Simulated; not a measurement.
# Li on Al(100): change of the work function, part 2 of 4

Wanted: Δφ(θ) for Li/Al(100), starting from the hollow site.

Plane-wave DFT, PBE, built-in PAW.

So far, work function, upper face (eV): step 2 (the clean slab) 4.29.

**3. Adsorbate added, k-mesh 4×4×1, coverage 0.111 ML**

System of this step: Li/Al(100). The cell holds 37 atoms: 36 Al and 1 Li. Cell: a = 8.591 Å, b = 8.591 Å, c = 25.660 Å, α = 90.0°, β = 90.0°, γ = 90.0°. Vacuum lies along c.

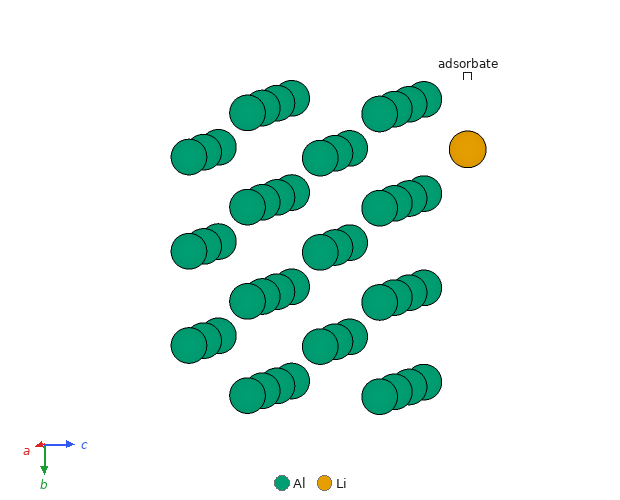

The cell of this step (aluminium teal, lithium orange). Some periodic images of atoms are drawn too.

The clean slab as it ended is repeated in the plane and the adsorbate is set on one face; the cell's size fixes the coverage, and the k-mesh shrinks with it to keep the sampling density about even. Adsorbate and upper layers relax, since the dipole depends on the height.

File input.yaml:

```yaml
crystal:
  lattice:
    - [8.5913473914, 0.0, 0.0]
    - [0.0, 8.5913473914, 0.0]
    - [0.0, 0.0, 25.6597584361]
  atoms:
    - { symbol: Al, position: [0.1666666667, 0.1666666667, 0.350743754] }
    - { symbol: Al, position: [0.0, 0.0, 0.4296610986] }
    - { symbol: Al, position: [0.1666666667, 0.1666666667, 0.5079678506] }
    - { symbol: Al, position: [0.0, 0.0, 0.5879201973] }
    - { symbol: Al, position: [0.1666666667, 0.5, 0.350743754] }
    - { symbol: Al, position: [0.0, 0.3333333333, 0.4296610986] }
    - { symbol: Al, position: [0.1666666667, 0.5, 0.5079678506] }
    - { symbol: Al, position: [0.0, 0.3333333333, 0.5879201973] }
    - { symbol: Al, position: [0.1666666667, 0.8333333333, 0.350743754] }
    - { symbol: Al, position: [0.0, 0.6666666667, 0.4296610986] }
    - { symbol: Al, position: [0.1666666667, 0.8333333333, 0.5079678506] }
    - { symbol: Al, position: [0.0, 0.6666666667, 0.5879201973] }
    - { symbol: Al, position: [0.5, 0.1666666667, 0.350743754] }
    - { symbol: Al, position: [0.3333333333, 0.0, 0.4296610986] }
    - { symbol: Al, position: [0.5, 0.1666666667, 0.5079678506] }
    - { symbol: Al, position: [0.3333333333, 0.0, 0.5879201973] }
    - { symbol: Al, position: [0.5, 0.5, 0.350743754] }
    - { symbol: Al, position: [0.3333333333, 0.3333333333, 0.4296610986] }
    - { symbol: Al, position: [0.5, 0.5, 0.5079678506] }
    - { symbol: Al, position: [0.3333333333, 0.3333333333, 0.5879201973] }
    - { symbol: Al, position: [0.5, 0.8333333333, 0.350743754] }
    - { symbol: Al, position: [0.3333333333, 0.6666666667, 0.4296610986] }
    - { symbol: Al, position: [0.5, 0.8333333333, 0.5079678506] }
    - { symbol: Al, position: [0.3333333333, 0.6666666667, 0.5879201973] }
    - { symbol: Al, position: [0.8333333333, 0.1666666667, 0.350743754] }
    - { symbol: Al, position: [0.6666666667, 0.0, 0.4296610986] }
    - { symbol: Al, position: [0.8333333333, 0.1666666667, 0.5079678506] }
    - { symbol: Al, position: [0.6666666667, 0.0, 0.5879201973] }
    - { symbol: Al, position: [0.8333333333, 0.5, 0.350743754] }
    - { symbol: Al, position: [0.6666666667, 0.3333333333, 0.4296610986] }
    - { symbol: Al, position: [0.8333333333, 0.5, 0.5079678506] }
    - { symbol: Al, position: [0.6666666667, 0.3333333333, 0.5879201973] }
    - { symbol: Al, position: [0.8333333333, 0.8333333333, 0.350743754] }
    - { symbol: Al, position: [0.6666666667, 0.6666666667, 0.4296610986] }
    - { symbol: Al, position: [0.8333333333, 0.8333333333, 0.5079678506] }
    - { symbol: Al, position: [0.6666666667, 0.6666666667, 0.5879201973] }
    - { symbol: Li, position: [0.1666666667, 0.1666666667, 0.649256246] }
kpoints:
  mp_grid: { grid: [4, 4, 1] }
hamiltonian:
  xc: pbe
scf:
  occupations: { method: fermi_dirac, width: 0.1 }
  convergence: { dr2_threshold: 1.0e-08 }
efield:
  axis: 3
  dipole_correction: true
  ramp_position: 0.97
  ramp_width: 0.06
relax:
  f_tol: 0.02
  max_steps: 60
  constraints:
    - { sites: [0, 1, 4, 5, 8, 9, 12, 13, 16, 17, 20, 21, 24, 25, 28, 29, 32, 33] }
output:
  write_potential: true
  write_density: true
  volumetric_format: npy
```

Launch:

```console
$ dft run input.yaml --threads 2 --pin off --max-ram 4096MiB --backend cpu --events-out ev --progress --plain --runs-dir out
```

Numbers of over 12 decimals in the logs are rounded to 6 here.

The log of the run:

```text
[...]
Crystal: 37 atoms, lattice volume = 1893.979 Å³
Basis set: ecut = 420 eV, 37085 PW (Γ), exchange–correlation on 120×120×360 points (8 copies of the dense FFT grid, shifted against one another)
Bands: 93, of which v1, the nominal top of the filled ones, is band 56 counted from 1 (55 counted from 0)
Symmetry: 8 space group operations
[...]
k-points: 6 of 16
[...]
SCF iter   1: F=—  HF=-19546.631621 eV  |F-HF|=—  |Δ(HF+E_count)|=         —  Δρ=1.19e-3  dr2=3.09e-1  ethr=1.77e-3  p=0.217 e·Å  D=2.08e-2 V/Å  ΔV_dip=-0.53 eV  dr2_dipole=1.51e-2  V_vac-E_F(+/−)=3.65/4.19 eV  ⟨swp⟩=10.2  Hψ=3512  notcnv=0  defer=3
[...]
SCF iter   8: F=-19546.619150 eV  HF=-19546.619150 eV  |F-HF|=2.10e-9  |Δ(HF+E_count)|=   5.21e-8  Δρ=1.16e-7  dr2=6.01e-10  ethr=9.01e-12  p=0.269 e·Å  D=2.57e-2 V/Å  ΔV_dip=-0.66 eV  dr2_dipole=2.07e-11  V_vac-E_F(+/−)=3.66/4.32 eV  ⟨swp⟩=10.2  Hψ=3449  notcnv=0
SCF 1 converged in 8 iterations: F = -19546.619150 eV  dr2 = 6.01e-10
[...]
relax step   1: F+E_penalty+E_count = -19546.61915022 eV  Δ(F+E_penalty+E_count) = +0.000e0 eV  max|allowed force component| = 9.609e-1 eV/Å  Δτ_max = 0.0000 Å  (8 SCF iters, accepted)
[...]
SCF iter   8: F=-19546.773882 eV  HF=-19546.773882 eV  |F-HF|=1.05e-8  |Δ(HF+E_count)|=   9.51e-8  Δρ=1.78e-7  dr2=3.41e-9  ethr=9.01e-12  p=0.350 e·Å  D=3.35e-2 V/Å  ΔV_dip=-0.86 eV  dr2_dipole=3.90e-10  V_vac-E_F(+/−)=3.46/4.31 eV  ⟨swp⟩=10.7  Hψ=3492  notcnv=0
SCF 2 converged in 8 iterations: F = -19546.773882 eV  dr2 = 3.41e-9
relax step   2: F+E_penalty+E_count = -19546.77388232 eV  Δ(F+E_penalty+E_count) = -1.547e-1 eV  max|allowed force component| = 2.385e-1 eV/Å  Δτ_max = 0.1949 Å  (8 SCF iters, accepted)
SCF iter   1: F=—  HF=-19546.783516 eV  |F-HF|=—  |Δ(HF+E_count)|=         —  Δρ=6.45e-4  dr2=5.38e-2  ethr=1.11e-3  p=0.350 e·Å  D=3.35e-2 V/Å  ΔV_dip=-0.86 eV  dr2_dipole=1.85e-2  V_vac-E_F(+/−)=3.45/4.30 eV  ⟨swp⟩=5.0  Hψ=1345  notcnv=0  defer=12
[...]
SCF iter   7: F=-19546.786675 eV  HF=-19546.786675 eV  |F-HF|=1.84e-8  |Δ(HF+E_count)|=   1.33e-7  Δρ=3.01e-7  dr2=8.85e-9  ethr=9.01e-12  p=0.410 e·Å  D=3.92e-2 V/Å  ΔV_dip=-1.01 eV  dr2_dipole=3.25e-10  V_vac-E_F(+/−)=3.31/4.31 eV  ⟨swp⟩=10.7  Hψ=3630  notcnv=0
SCF 3 converged in 7 iterations: F = -19546.786675 eV  dr2 = 8.85e-9
relax step   3: F+E_penalty+E_count = -19546.78667519 eV  Δ(F+E_penalty+E_count) = -1.279e-2 eV  max|allowed force component| = 7.152e-2 eV/Å  Δτ_max = 0.1552 Å  (7 SCF iters, accepted)
SCF iter   1: F=—  HF=-19546.785878 eV  |F-HF|=—  |Δ(HF+E_count)|=         —  Δρ=1.34e-4  dr2=2.78e-3  ethr=1.73e-5  p=0.410 e·Å  D=3.92e-2 V/Å  ΔV_dip=-1.01 eV  dr2_dipole=8.90e-4  V_vac-E_F(+/−)=3.31/4.32 eV  ⟨swp⟩=4.0  Hψ=1256  notcnv=0  defer=12
[...]
SCF iter   6: F=-19546.787881 eV  HF=-19546.787881 eV  |F-HF|=9.93e-9  |Δ(HF+E_count)|=   6.47e-8  Δρ=1.84e-7  dr2=2.76e-9  ethr=9.01e-12  p=0.397 e·Å  D=3.79e-2 V/Å  ΔV_dip=-0.97 eV  dr2_dipole=3.10e-10  V_vac-E_F(+/−)=3.34/4.31 eV  ⟨swp⟩=10.3  Hψ=3534  notcnv=0
SCF 4 converged in 6 iterations: F = -19546.787881 eV  dr2 = 2.76e-9
relax step   4: F+E_penalty+E_count = -19546.78788104 eV  Δ(F+E_penalty+E_count) = -1.206e-3 eV  max|allowed force component| = 5.399e-3 eV/Å  Δτ_max = 0.0301 Å  (6 SCF iters, accepted)
NSCF: frozen V_eff on 6 k-points
[...]
SCF converged after 6 iterations
Free energy (F): -19546.787881 eV
[...]
Internal energy: -19546.229876 eV  (E = F + TS)
E sigma→0 (E₀):  -19546.508879 eV
Entropy (-TS):   -0.558005 eV (-15.081 meV/atom)
Fermi energy:    -0.054678 eV
Dipole field:    D = 0.037949 V/Å  (p = 0.397203 e·Å, saw-weighted, corrected)
Work function:   Φ+ = 3.3399 eV   Φ− = 4.3137 eV
[...]
--- Forces (eV/Å), atoms counted from 1 ---
  atom   1  Al    -0.00000000     0.00000000    -0.05262084
  atom   2  Al    -0.01577638    -0.01577638     0.07852333
  atom   3  Al    -0.00000000     0.00000000    -0.00136291
  atom   4  Al     0.00198452     0.00198452     0.00147544
  atom   5  Al     0.00000000     0.00401746    -0.06213463
  atom   6  Al    -0.01577638     0.01577638     0.07852333
  atom   7  Al     0.00000000    -0.00027054     0.00143104
  atom   8  Al     0.00198452    -0.00198452     0.00147544
  atom   9  Al     0.00000000    -0.00401746    -0.06213463
  atom  10  Al    -0.00207633     0.00000000     0.05920023
  atom  11  Al     0.00000000     0.00027054     0.00143104
  atom  12  Al    -0.00091756     0.00000000    -0.00061594
  atom  13  Al     0.00401746     0.00000000    -0.06213463
  atom  14  Al     0.01577638    -0.01577638     0.07852333
  atom  15  Al    -0.00027054     0.00000000     0.00143104
  atom  16  Al    -0.00198452     0.00198452     0.00147544
  atom  17  Al     0.00148948     0.00148948    -0.06940202
  atom  18  Al     0.01577638     0.01577638     0.07852333
  atom  19  Al    -0.00001286    -0.00001286    -0.00025637
  atom  20  Al    -0.00198452    -0.00198452     0.00147544
  atom  21  Al     0.00148948    -0.00148948    -0.06940202
  atom  22  Al     0.00207633     0.00000000     0.05920023
  atom  23  Al    -0.00001286     0.00001286    -0.00025637
  atom  24  Al     0.00091756     0.00000000    -0.00061594
  atom  25  Al    -0.00401746     0.00000000    -0.06213463
  atom  26  Al     0.00000000    -0.00207633     0.05920023
  atom  27  Al     0.00027054     0.00000000     0.00143104
  atom  28  Al     0.00000000    -0.00091756    -0.00061594
  atom  29  Al    -0.00148948     0.00148948    -0.06940202
  atom  30  Al     0.00000000     0.00207633     0.05920023
  atom  31  Al     0.00001286    -0.00001286    -0.00025637
  atom  32  Al     0.00000000     0.00091756    -0.00061594
  atom  33  Al    -0.00148948    -0.00148948    -0.06940202
  atom  34  Al     0.00000000     0.00000000     0.02574287
  atom  35  Al     0.00001286     0.00001286    -0.00025637
  atom  36  Al     0.00000000     0.00000000     0.00075066
  atom  37  Li    -0.00000000     0.00000000    -0.00539879
  max |Σ_I F_I| component: 4.68e-6 eV/Å
--- Band table (eV; the first three rows and the last of 6) ---
  k-point 0: bands = [... 52 lower, -0.3296, -0.3028, -0.2888, -0.2516, -0.2516, -0.1727, -0.1285, -0.1263, ... 33 higher]
  k-point 1: bands = [... 52 lower, -0.5938, -0.1691, -0.1332, 0.1685, 0.2292, 0.3756, 0.4063, 0.4424, ... 33 higher]
  k-point 2: bands = [... 52 lower, -0.9599, -0.1620, -0.0680, 0.0954, 0.1810, 0.2590, 0.2701, 0.8884, ... 33 higher]
  k-point 5: bands = [... 52 lower, 0.1907, 0.2295, 0.2362, 0.3418, 0.3947, 0.4195, 0.4260, 0.4282, ... 33 higher]
--- Relaxed structure (4 steps of the walk, 4 accepted, 0 SCFs on fresh bases) ---
  F+E_penalty+E_count = -19546.78788104 eV   max|allowed force component| = 5.399e-3 eV/Å
  atoms:
    - { symbol: Al, position: [0.166667, 0.166667, 0.350743754] }
    - { symbol: Al, position: [1.6666659794015235e-11, 1.6666659794015235e-11, 0.429661] }
    - { symbol: Al, position: [0.166667, 0.166667, 0.508478] }
    - { symbol: Al, position: [-0.00214389, -0.00214389, 0.587446] }
    - { symbol: Al, position: [0.166667, 0.500000, 0.350743754] }
    - { symbol: Al, position: [1.6666659794015235e-11, 0.333333, 0.429661] }
    - { symbol: Al, position: [0.166667, 0.499710, 0.508270] }
    - { symbol: Al, position: [-0.00214389, 0.335477, 0.587446] }
    - { symbol: Al, position: [0.166667, 0.833333, 0.350743754] }
    - { symbol: Al, position: [1.6666659794015235e-11, 0.666667, 0.429661] }
    - { symbol: Al, position: [0.166667, 0.833623, 0.508270] }
    - { symbol: Al, position: [-0.000261854, 0.666667, 0.588005] }
    - { symbol: Al, position: [0.500000, 0.166667, 0.350743754] }
    - { symbol: Al, position: [0.333333, 1.6666659794015235e-11, 0.429661] }
    - { symbol: Al, position: [0.499710, 0.166667, 0.508270] }
    - { symbol: Al, position: [0.335477, -0.00214389, 0.587446] }
    - { symbol: Al, position: [0.500000, 0.500000, 0.350743754] }
    - { symbol: Al, position: [0.333333, 0.333333, 0.429661] }
    - { symbol: Al, position: [0.500537, 0.500537, 0.508151] }
    - { symbol: Al, position: [0.335477, 0.335477, 0.587446] }
    - { symbol: Al, position: [0.500000, 0.833333, 0.350743754] }
    - { symbol: Al, position: [0.333333, 0.666667, 0.429661] }
    - { symbol: Al, position: [0.500537, 0.832797, 0.508151] }
    - { symbol: Al, position: [0.333595, 0.666667, 0.588005] }
    - { symbol: Al, position: [0.833333, 0.166667, 0.350743754] }
    - { symbol: Al, position: [0.666667, 1.6666659794015235e-11, 0.429661] }
    - { symbol: Al, position: [0.833623, 0.166667, 0.508270] }
    - { symbol: Al, position: [0.666667, -0.000261854, 0.588005] }
    - { symbol: Al, position: [0.833333, 0.500000, 0.350743754] }
    - { symbol: Al, position: [0.666667, 0.333333, 0.429661] }
    - { symbol: Al, position: [0.832797, 0.500537, 0.508151] }
    - { symbol: Al, position: [0.666667, 0.333595, 0.588005] }
    - { symbol: Al, position: [0.833333, 0.833333, 0.350743754] }
    - { symbol: Al, position: [0.666667, 0.666667, 0.429661] }
    - { symbol: Al, position: [0.832797, 0.832797, 0.508151] }
    - { symbol: Al, position: [0.666667, 0.666667, 0.588196] }
    - { symbol: Li, position: [0.166667, 0.166667, 0.661728] }
```

It took 3.7 min on 2 threads of Intel Xeon Platinum 8259CL at 2.50GHz (Skylake/Cascade Lake), shared host; peak memory 2.4 GiB.

Relaxation path:

| step | energy less that of the first step (eV) | largest force component (eV/Å) |
| --- | --- | --- |
| 1 | 0.0000 | 0.9609 |
| 2 | -0.1547 | 0.2385 |
| 3 | -0.1675 | 0.0715 |
| 4 | -0.1687 | 0.0054 |

The run keeps the 8 symmetry operations that it works with, so distortions that break them were not tested.

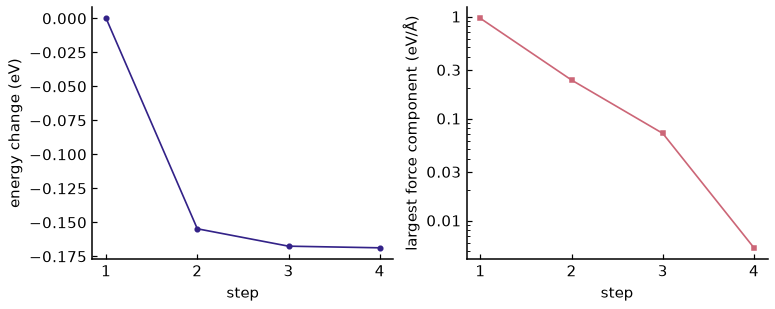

Energy and largest force along the relaxation.

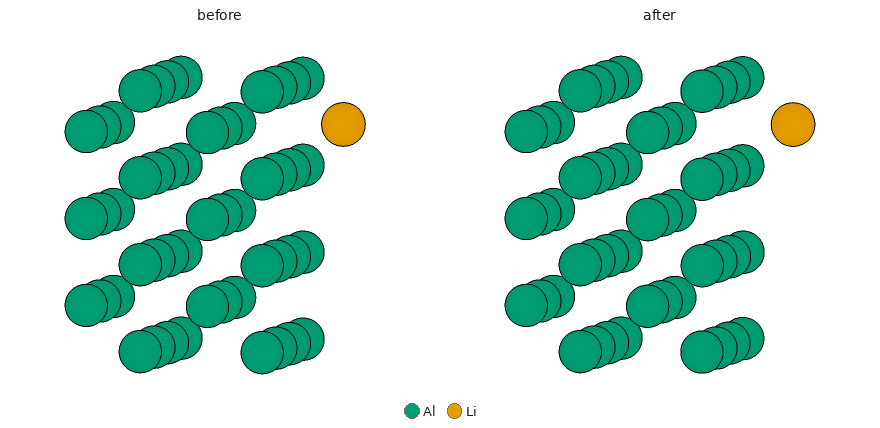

Before and after, at one scale.

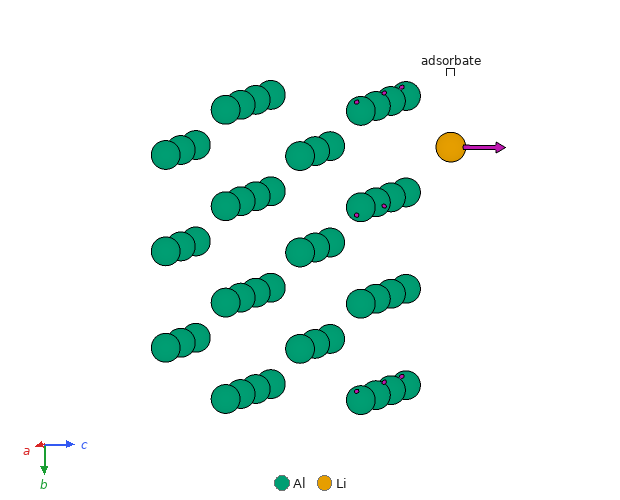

Displacements in the relaxation, exaggerated; the longest in the cell stands for 0.32 Å. Some periodic images of atoms are drawn too.

The atoms that moved most (Å):

| atom | dx | dy | dz | length |
| --- | --- | --- | --- | --- |
| Li37 | 0.000 | 0.000 | 0.320 | 0.320 |
| Al4 | -0.018 | -0.018 | -0.012 | 0.029 |
| Al16 | 0.018 | -0.018 | -0.012 | 0.029 |
| Al8 | -0.018 | 0.018 | -0.012 | 0.029 |
| Al20 | 0.018 | 0.018 | -0.012 | 0.029 |
| Al3 | 0.000 | 0.000 | 0.013 | 0.013 |
| Al27 | 0.002 | 0.000 | 0.008 | 0.008 |
| Al11 | 0.000 | 0.002 | 0.008 | 0.008 |

Final coordinates:

```cif
data_structure
_symmetry_space_group_name_H-M 'P 1'
_symmetry_Int_Tables_number 1
_cell_length_a 8.5913
_cell_length_b 8.5913
_cell_length_c 25.6598
_cell_angle_alpha 90.000
_cell_angle_beta 90.000
_cell_angle_gamma 90.000
_cell_volume 1893.98
loop_
_atom_site_label
_atom_site_type_symbol
_atom_site_fract_x
_atom_site_fract_y
_atom_site_fract_z
_atom_site_occupancy
Al1 Al 0.16667 0.16667 0.35074 1
Al2 Al 0.00000 0.00000 0.42966 1
Al3 Al 0.16667 0.16667 0.50848 1
Al4 Al 0.99786 0.99786 0.58745 1
Al5 Al 0.16667 0.50000 0.35074 1
Al6 Al 0.00000 0.33333 0.42966 1
Al7 Al 0.16667 0.49971 0.50827 1
Al8 Al 0.99786 0.33548 0.58745 1
Al9 Al 0.16667 0.83333 0.35074 1
Al10 Al 0.00000 0.66667 0.42966 1
Al11 Al 0.16667 0.83362 0.50827 1
Al12 Al 0.99974 0.66667 0.58800 1
Al13 Al 0.50000 0.16667 0.35074 1
Al14 Al 0.33333 0.00000 0.42966 1
Al15 Al 0.49971 0.16667 0.50827 1
Al16 Al 0.33548 0.99786 0.58745 1
Al17 Al 0.50000 0.50000 0.35074 1
Al18 Al 0.33333 0.33333 0.42966 1
Al19 Al 0.50054 0.50054 0.50815 1
Al20 Al 0.33548 0.33548 0.58745 1
Al21 Al 0.50000 0.83333 0.35074 1
Al22 Al 0.33333 0.66667 0.42966 1
Al23 Al 0.50054 0.83280 0.50815 1
Al24 Al 0.33360 0.66667 0.58800 1
Al25 Al 0.83333 0.16667 0.35074 1
Al26 Al 0.66667 0.00000 0.42966 1
Al27 Al 0.83362 0.16667 0.50827 1
Al28 Al 0.66667 0.99974 0.58800 1
Al29 Al 0.83333 0.50000 0.35074 1
Al30 Al 0.66667 0.33333 0.42966 1
Al31 Al 0.83280 0.50054 0.50815 1
Al32 Al 0.66667 0.33360 0.58800 1
Al33 Al 0.83333 0.83333 0.35074 1
Al34 Al 0.66667 0.66667 0.42966 1
Al35 Al 0.83280 0.83280 0.50815 1
Al36 Al 0.66667 0.66667 0.58820 1
Li37 Li 0.16667 0.16667 0.66173 1
```

Numbers from this step:

```
energy at zero smearing        : -19546.5089 eV
work function, upper face      : 3.340 eV
work function, lower face      : 4.314 eV
dipole along the normal        : 0.3972 e·Å
step between the vacuum levels : -0.9738 eV
```

Running mean over 2.025 Å of the planar mean; the ramp of the sawtooth is left out. The electron's electrostatic potential energy less the Fermi level by z:

```csv
z (Å),electron's electrostatic potential energy less the Fermi level (eV)
3,4.31
4,4.31
5,4.31
6,4.25
7,3.52
8,-0.507
9,-4.17
10,-4.55
11,-4.57
12,-4.58
13,-4.56
14,-4.49
15,-4.26
16,-1.24
17,2.46
18,3.17
19,3.32
20,3.34
21,3.34
22,3.34
```

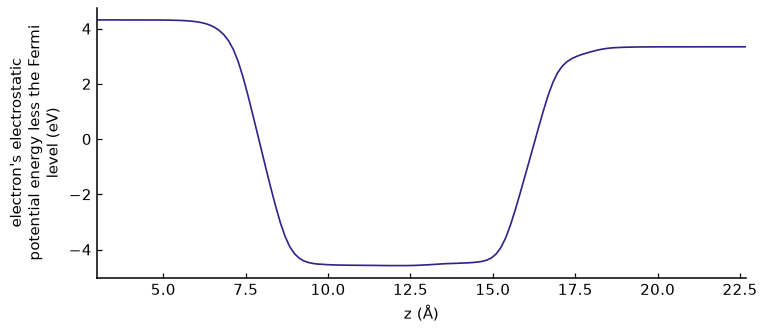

Electron's electrostatic potential energy less the Fermi level, plotted against z.

The relaxation took 4 steps and lowered the energy by 0.17 eV; the largest force on the free atoms ends at 0.0054 eV/Å.

The covered face has 3.34 eV, -0.95 eV against the clean one; the bare back face has moved by +0.01 eV, a measure of how thin the slab is.

(Continued in part 3 of 4.)

[Logs are printed without paths, hosts, clocks, repeated set-up lines and the standing remarks that a program may print on its own settings, such as how far it seeks lower states.]

[Hosts, paths, dates, database ids (printed as entryN), source tags and the programs' standing remarks are cut or masked in the printed files.]

[Maps of the electrostatic potential energy from the program leave out the sawtooth potential of an applied field or a dipole correction, so their vacuum need not be flat; planar profiles and work functions include it.]
